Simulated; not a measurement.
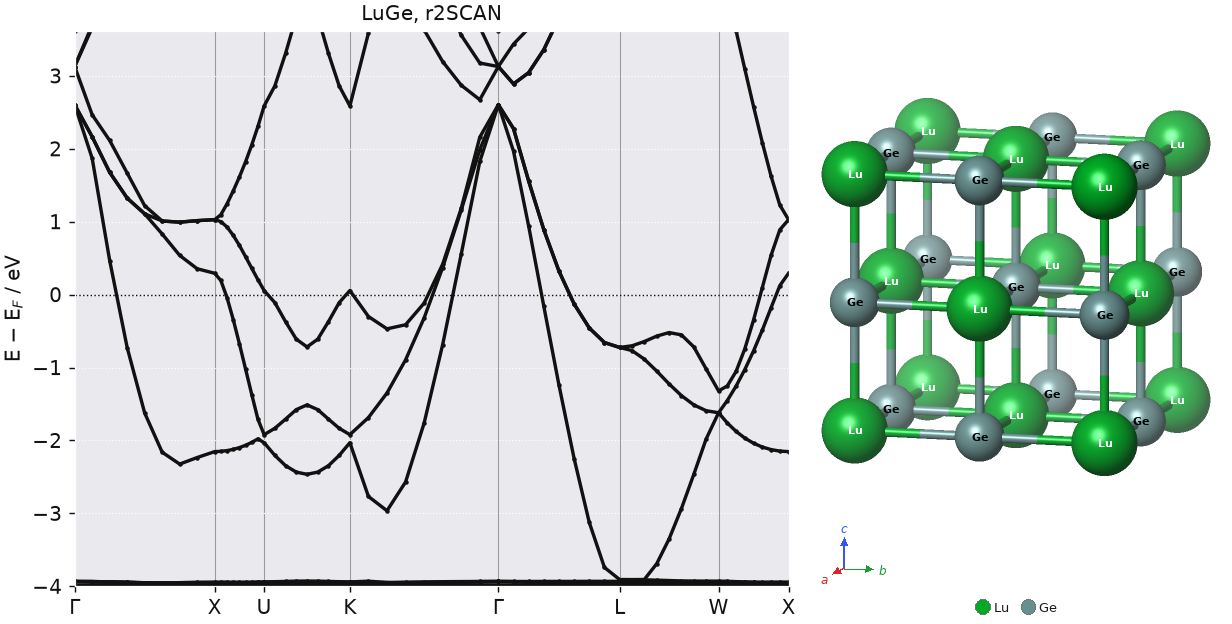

Band structure, beside the structure. Energies are counted from the Fermi level. The path runs straight from each named point to the next.

System: LuGe, space group Fm-3m (No. 225), 2 atoms in the cell, a structure borrowed from another compound.

```cif
data_structure
_symmetry_space_group_name_H-M 'Fm-3m'
_symmetry_Int_Tables_number 225
_cell_length_a 5.5534
_cell_length_b 5.5534
_cell_length_c 5.5534
_cell_angle_alpha 90.000
_cell_angle_beta 90.000
_cell_angle_gamma 90.000
_cell_volume 171.27
loop_
_atom_site_label
_atom_site_type_symbol
_atom_site_symmetry_multiplicity
_atom_site_Wyckoff_symbol
_atom_site_fract_x
_atom_site_fract_y
_atom_site_fract_z
_atom_site_occupancy
Lu1 Lu 4 a 0.00000 0.00000 0.00000 1
Ge1 Ge 4 b 0.50000 0.00000 0.00000 1
```

Computed with an electronic-structure code: DFT with r2SCAN, PAW plane waves, no spin polarisation, 8×8×8 k mesh, 500 eV cutoff, Methfessel-Paxton smearing of 0.014 eV.

Question: Is there a gap at the Fermi level?

Answer: A metal: 3 bands cross the Fermi level along this path.

Question: Which levels at U lie nearest to the Fermi level?

Answer: At U the nearest levels lie 1.92 eV below and 0.06 eV above the Fermi level.

The structure was built from a prototype or by substitution, so it need not be a known phase. The cell is at 7 GPa in this functional. Spin-orbit coupling is left out, which matters for Lu.

Cost: the run behind this (2 atoms in its input) needed 15 s of wall time on one thread (processor not recorded). The program was a development build.
